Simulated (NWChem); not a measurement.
## Single-point calculation, with input and output: ZnHCl

The run: single-point calculation of ZnHCl. Method and program: B3LYP/def2-TZVP, RKS (NWChem 7.3.0).

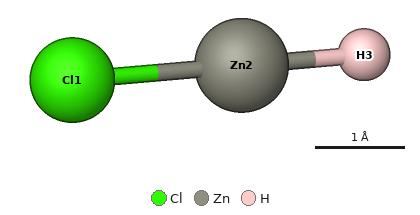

The input geometry (ball-and-stick view, seen at a tilt; atoms are numbered from 1 in the order of the input). Sticks mark near contacts.

### The input
```
start job
title "ClHZn"
memory 2200 mb

geometry units angstrom noautosym nocenter noautoz
  Cl     2.431230     3.597040    -1.807610
  Zn     0.609610     2.552750    -1.906480
  H     -0.708040     1.797950    -1.977480
end

basis "ao basis" spherical bse
  Cl library def2-TZVP
  Zn library def2-TZVP
  H library def2-TZVP
end

dft
  xc b3lyp
  mult 1
  grid fine
  convergence energy 1e-08
  iterations 100
  mulliken
  noprint "final vectors analysis"
end

task dft
```

Launch command:
```bash
nwchem job.nw > job.out
```

### The program's output
```
Northwest Computational Chemistry Package (NWChem) 7.3.0
             --------------------------------------------------------

           Job information
           ---------------

    nwchem branch   = 7.3.0
    use scalapack   = T
    input           = job.nw
    prefix          = job.
    data base       = ./job.db
    status          = startup
    nproc           =        1

           Memory information
           ------------------

    heap     =     72089598 doubles =      550.0 Mbytes
    stack    =     72089595 doubles =      550.0 Mbytes
    global   =    144179200 doubles =     1100.0 Mbytes (distinct from heap & stack)
    total    =    288358393 doubles =     2200.0 Mbytes
    verify   = yes
    hardfail = no

           Directory information
           ---------------------

  0 permanent = .
  0 scratch   = .

                                NWChem Input Module
                                -------------------

                                       ClHZn
                                       -----

 Scaling coordinates for geometry "geometry" by  1.889725989
 (inverse scale =  0.529177249)

                             Geometry "geometry" -> ""
                             -------------------------

 Output coordinates in angstroms (scale by  1.889725989 to convert to a.u.)

  No.       Tag          Charge          X              Y              Z
 ---- ---------------- ---------- -------------- -------------- --------------
    1 Cl                  17.0000     2.43123000     3.59704000    -1.80761000
    2 Zn                  30.0000     0.60961000     2.55275000    -1.90648000
    3 H                    1.0000    -0.70804000     1.79795000    -1.97748000

      Atomic Mass
      -----------

      Cl                34.968850
      Zn                63.929100
      H                  1.007825

 Effective nuclear repulsion energy (a.u.)     141.3156738553

            Nuclear Dipole moment (a.u.)
            ----------------------------
        X                 Y               Z
 ---------------- ---------------- ----------------
   111.3259689667   263.6737128509  -169.8887285308

            XYZ format geometry
            -------------------
     3
 geometry
 Cl                    2.43123000     3.59704000    -1.80761000
 Zn                    0.60961000     2.55275000    -1.90648000
 H                    -0.70804000     1.79795000    -1.97748000

 ==============================================================================
                                internuclear distances
 ------------------------------------------------------------------------------
       center one      |      center two      | atomic units |  angstroms
 ------------------------------------------------------------------------------
    2 Zn               |   1 Cl               |     3.97230  |     2.10205
    3 H                |   2 Zn               |     2.87274  |     1.52019
 ------------------------------------------------------------------------------
                         number of included internuclear distances:          2
 ==============================================================================

 ==============================================================================
                                 internuclear angles
 ------------------------------------------------------------------------------
        center 1       |       center 2       |       center 3       |  degrees
 ------------------------------------------------------------------------------
    1 Cl               |   2 Zn               |   3 H                |   179.97
 ------------------------------------------------------------------------------
                            number of included internuclear angles:          1
 ==============================================================================

                      Basis "ao basis" -> "" (spherical)
                      -----
  [basis functions not shown]

 Summary of "ao basis" -> "" (spherical)
 ------------------------------------------------------------------------------
       Tag                 Description            Shells   Functions and Types
 ---------------- ------------------------------  ------  ---------------------
 Cl                        def2-TZVP                13       37   5s5p2d1f
 Zn                        def2-TZVP                16       48   6s5p4d1f
 H                         def2-TZVP                 4        6   3s1p

                                 NWChem DFT Module
                                 -----------------

                                       ClHZn

 Summary of "ao basis" -> "ao basis" (spherical)
 ------------------------------------------------------------------------------
       Tag                 Description            Shells   Functions and Types
 ---------------- ------------------------------  ------  ---------------------
 Cl                        def2-TZVP                13       37   5s5p2d1f
 Zn                        def2-TZVP                16       48   6s5p4d1f
 H                         def2-TZVP                 4        6   3s1p

  Caching 1-el integrals
  itol2e modified to match energy
  convergence criterion.
  tol_rho modified to match energy
  convergence criterion.

            General Information
            -------------------
          SCF calculation type: DFT
          Wavefunction type:  closed shell.
          No. of atoms     :     3
          No. of electrons :    48
           Alpha electrons :    24
            Beta electrons :    24
          Charge           :     0
          Spin multiplicity:     1
          Use of symmetry is: off; symmetry adaption is: off
          Maximum number of iterations: 100
          AO basis - number of functions:    91
                     number of shells:    33
          Convergence on energy requested:  1.00D-08
          Convergence on density requested:  1.00D-05
          Convergence on gradient requested:  5.00D-04

              XC Information
              --------------
                         B3LYP Method XC Potential
                     Hartree-Fock (Exact) Exchange  0.200
                        Slater Exchange Functional  0.800 local
                    Becke 1988 Exchange Functional  0.720 non-local
              Lee-Yang-Parr Correlation Functional  0.810
                  VWN I RPA Correlation Functional  0.190 local

             Grid Information
             ----------------
          Grid used for XC integration:  fine
          Radial quadrature: Mura-Knowles
          Angular quadrature: Lebedev.
          Tag              B.-S. Rad. Rad. Pts. Rad. Cut. Ang. Pts.
          ---              ---------- --------- --------- ---------
          Cl                  1.00      123          11.0       770
          Zn                  1.35      140           8.0       974
          H                   0.35       60          10.0       590
          Grid pruning is: on
          Number of quadrature shells:   323
          Spatial weights used:  Erf1

          Convergence Information
          -----------------------
          Convergence aids based upon iterative change in
          total energy or number of iterations.
          Levelshifting, if invoked, occurs when the
          HOMO/LUMO gap drops below (HL_TOL):  1.00D-02
          DIIS, if invoked, will attempt to extrapolate
          using up to (NFOCK): 10 stored Fock matrices.

                    Damping( 0%)  Levelshifting(0.5)       DIIS
                  --------------- ------------------- ---------------
          dE  on:    start            ASAP                start
          dE off:    2 iters        100 iters           100 iters

      Screening Tolerance Information
      -------------------------------
          Density screening/tol_rho:  1.00D-11
          AO Gaussian exp screening on grid/accAOfunc:  18
          CD Gaussian exp screening on grid/accCDfunc:  20
          XC Gaussian exp screening on grid/accXCfunc:  20
          Schwarz screening/accCoul:  1.00D-09

      Superposition of Atomic Density Guess
      -------------------------------------

 Sum of atomic energies:       -2237.78455765

      Non-variational initial energy
      ------------------------------

 Total energy =   -2238.039227
 1-e energy   =   -3401.452709
 2-e energy   =    1022.097808
 HOMO         =      -0.400459
 LUMO         =       0.016530

   Time after variat. SCF:      0.9

     ---------------------------------------------
      Total Density - Mulliken Population Analysis
     ---------------------------------------------

    Atom       Charge   Shell Charges
 -----------   ------   -------------------------------------------------------
    1 Cl  17    17.65   2.01  0.45  1.52  1.11  0.85  4.19  1.68  1.13  3.05  1.64  0.00  0.01  0.00
    2 Zn  30    29.28   2.00  2.00  1.18  0.80  0.67  0.36  5.99  4.76  1.25  0.24  0.04  5.43  3.38  1.14  0.05  0.00
    3 H    1     1.07   0.20  0.53  0.34  0.01
   Time prior to 1st pass:      0.9

 Grid_pts file          = ./job.gridpts.0
 Record size in doubles =  12289        No. of grid_pts per rec  =   3070
 Max. records in memory =    114        Max. recs in file   = *********

           Memory utilization after 1st SCF pass:
           Heap Space remaining (MW):       37.12            37120374
          Stack Space remaining (MW):       72.09            72089004

   convergence    iter        energy       DeltaE   RMS-Dens  Diis-err    time
 ---------------- ----- ----------------- --------- --------- ---------  ------
 d= 0,ls=0.0,diis     1  -2240.2720245901 -2.38D+03  8.55D-03  9.14D-01     2.5
 d= 0,ls=0.0,diis     2  -2240.2850418943 -1.30D-02  5.97D-03  2.45D-01     4.1
 d= 0,ls=0.0,diis     3  -2240.3037460601 -1.87D-02  2.42D-03  1.49D-01     5.7
 d= 0,ls=0.0,diis     4  -2240.3218776241 -1.81D-02  2.55D-04  1.25D-02     7.3
 d= 0,ls=0.0,diis     5  -2240.3223537552 -4.76D-04  1.46D-04  6.39D-04     8.9
  Resetting Diis
 d= 0,ls=0.0,diis     6  -2240.3223990362 -4.53D-05  2.19D-05  1.44D-05    10.5
 d= 0,ls=0.0,diis     7  -2240.3224006475 -1.61D-06  1.11D-05  7.65D-07    12.1
 d= 0,ls=0.0,diis     8  -2240.3224006326  1.49D-08  5.93D-06  1.09D-06    13.7
 d= 0,ls=0.0,diis     9  -2240.3224007341 -1.02D-07  5.69D-07  4.54D-08    15.3
 d= 0,ls=0.0,diis    10  -2240.3224007359 -1.78D-09  2.45D-07  4.34D-09    16.9

         Total DFT energy =    -2240.322400735907
      One electron energy =    -3399.890209370862
           Coulomb energy =     1118.096872568757
    Exchange-Corr. energy =      -99.844737789143
 Nuclear repulsion energy =      141.315673855340

 Numeric. integr. density =       48.000000871893

     Total iterative time =     16.0s

     ---------------------------------------------
      Total Density - Mulliken Population Analysis
     ---------------------------------------------

    Atom       Charge   Shell Charges
 -----------   ------   -------------------------------------------------------
    1 Cl  17    17.34   2.01  0.43  1.52  1.14  0.81  4.19  1.67  1.14  2.78  1.62  0.00  0.02  0.00
    2 Zn  30    29.64   2.00  2.00  1.20  0.78  0.87  0.21  5.99  4.80  1.22  0.47  0.09  5.42  3.21  1.27  0.12  0.00
    3 H    1     1.02   0.23  0.52  0.26  0.01

     -------------------------------------------
      Total Density - Lowdin Population Analysis
     -------------------------------------------

    Atom       Charge   Shell Charges
 -----------   ------   -------------------------------------------------------
    1 Cl  17    16.98   1.98  0.84  1.14  0.92  0.77  3.93  1.90  1.26  2.50  1.70  0.00  0.03  0.00
    2 Zn  30    29.89   2.00  2.00  1.12  0.85  0.57  0.34  5.93  4.31  1.73  0.55  0.26  5.15  3.46  1.23  0.38  0.00
    3 H    1     1.14   0.24  0.48  0.39  0.02

 center of mass
 --------------
 x =   2.33176732 y =   5.50034300 z =  -3.53868184

 moments of inertia (a.u.)
 ------------------
          93.360849814241        -161.412953742035         -15.278827320483
        -161.412953742035         282.398758312387          -8.758758813024
         -15.278827320483          -8.758758813024         374.101455036450

     Multipole analysis of the density
     ---------------------------------

     L   x y z        total         alpha         beta         nuclear
     -   - - -        -----         -----         ----         -------
     0   0 0 0     -0.000000    -24.000000    -24.000000     48.000000

     1   1 0 0     -0.584590    -55.955280    -55.955280    111.325969
     1   0 1 0     -0.335397   -132.004555   -132.004555    263.673713
     1   0 0 1     -0.031967     84.928381     84.928381   -169.888729

     2   2 0 0    -25.580816   -213.011055   -213.011055    400.441295
     2   1 1 0     -5.670412   -349.373740   -349.373740    693.077068
     2   1 0 1      1.836421    194.070490    194.070490   -386.304558
     2   0 2 0    -24.583112   -759.869669   -759.869669   1495.156225
     2   0 1 1      0.920662    464.865081    464.865081   -928.809501
     2   0 0 2    -19.717243   -310.715654   -310.715654    601.714064

 Task  times  cpu:       16.9s     wall:       16.9s
 Total times  cpu:       16.9s     wall:       16.9s
```

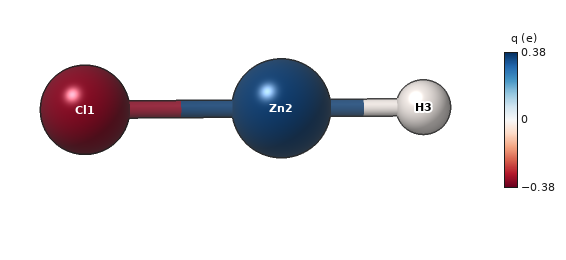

Mulliken charges, as the colour of each atom (ball-and-stick view, seen on its broad side; atoms are numbered from 1 in the order of the input). By element: Cl −0.34, Zn +0.36 and H −0.02 e.

### Results in brief

| quantity | value |
| --- | --- |
| outcome | converged |
| total energy | −2240.322401 hartree |
| basis functions | 91 |
| dipole moment | 1.71 D |
| hardware | 1 thread of Intel Xeon (Emerald Rapids), 16 GiB of memory available, shared host |
| wall time | 18 s |
| peak memory | 0.12 GiB |
